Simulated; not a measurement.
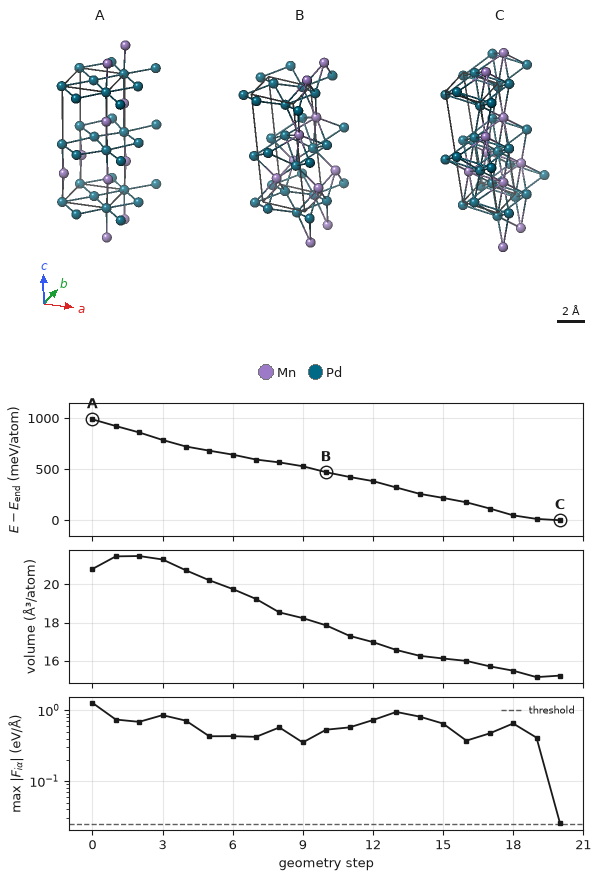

Frames of a relaxation of solid MnPd₂ (a generated structure, set up in P1) (coarse preliminary run), marked on the history of the run. The picture is a ball-and-stick view of the cell of the calculation, seen from a free direction.

These are results of DFT PBE, scalar-relativistic, plane waves, PAW, not measurements. Set-up: plane-wave cutoff 420 eV; k-point mesh 6 × 6 × 2; occupations gaussian; smearing width 0.2 eV; collinear spin; cell and atoms relaxed; force threshold 0.025 eV/Å; at most 60 steps.

### What happens along the run?

The run was cut off at its time limit before the relaxation converged, so the last structure is only a point on the way. After 20 geometry steps the energy has fallen by 989 meV per atom. Largest force component: 1.3 eV/Å at the start, 0.026 eV/Å at the end. The pressure goes from 3.51 to 0.03 GPa. The largest move relative to the cell is that of a Pd atom, 1.24 Å along [0 3 1]. By element the largest moves are Pd 1.24 Å, Mn 1.04 Å. The drawn cell changes as follows: a 3.598 → 2.854 Å (−20.7 %), b 3.572 → 3.694 Å (+3.4 %), c 9.718 → 9.106 Å (−6.3 %), α 90.6° → 90.0°, β 88.8° → 107.9°, γ 88.6° → 90.0°; the volume changes by −26.8 %. Near-neighbour distances that change, for instance: Mn–Pd 5.607 → 2.724 Å, Pd–Pd 5.490 → 2.784 Å, Pd–Pd 5.323 → 2.784 Å, Mn–Pd 4.375 → 2.727 Å. New bonds form, among them: Mn–Pd (3.35 → 2.72 Å), Mn–Pd (3.38 → 2.72 Å), Mn–Pd (3.40 → 2.71 Å), Mn–Pd (3.42 → 2.71 Å). Among the angles between lasting bonds that change: Mn–Pd–Pd 89.8° → 177.3°, Mn–Pd–Pd 95.0° → 177.3°, Pd–Pd–Pd 178.1° → 112.8°. Within 0.06 Å the space group is P1 at the start and Immm at the end; at a tighter tolerance small leftover displacements or strains of the cell lower it. The run took 9.7 min on 4 threads of Arm Neoverse V1, on a shared host, peak memory 0.97 GiB. From step 0 to 10: a Mn atom moves most (1.21 Å), volume −14.2 %, energy −519 meV per atom. From step 10 to 20: Pd atoms move most (0.94 Å), volume −14.7 %, energy −471 meV per atom.

```tsv
step	E − E(0), meV/atom	largest force component, eV/Å	pressure, GPa	volume, Å³/atom
0	0.00	1.2742	3.51	20.802
1	-65.71	0.7407	-0.68	21.463
2	-128.54	0.6873	-2.27	21.480
3	-202.43	0.8542	-3.09	21.301
4	-266.52	0.7141	-2.13	20.734
5	-307.45	0.4304	-1.44	20.213
6	-346.10	0.4317	-1.35	19.756
7	-394.55	0.4222	-1.16	19.235
8	-422.47	0.5735	0.82	18.533
9	-460.01	0.3519	0.67	18.234
10	-518.77	0.5326	0.18	17.854
11	-565.19	0.5744	1.35	17.305
12	-605.65	0.7278	1.14	16.979
13	-668.50	0.9480	1.09	16.567
14	-730.61	0.8146	0.97	16.261
15	-770.62	0.6502	0.31	16.121
16	-813.88	0.3734	-0.50	15.994
17	-874.64	0.4732	-0.52	15.709
18	-941.61	0.6519	-0.66	15.483
19	-976.48	0.4119	1.11	15.146
20	-989.47	0.0259	0.03	15.225
```
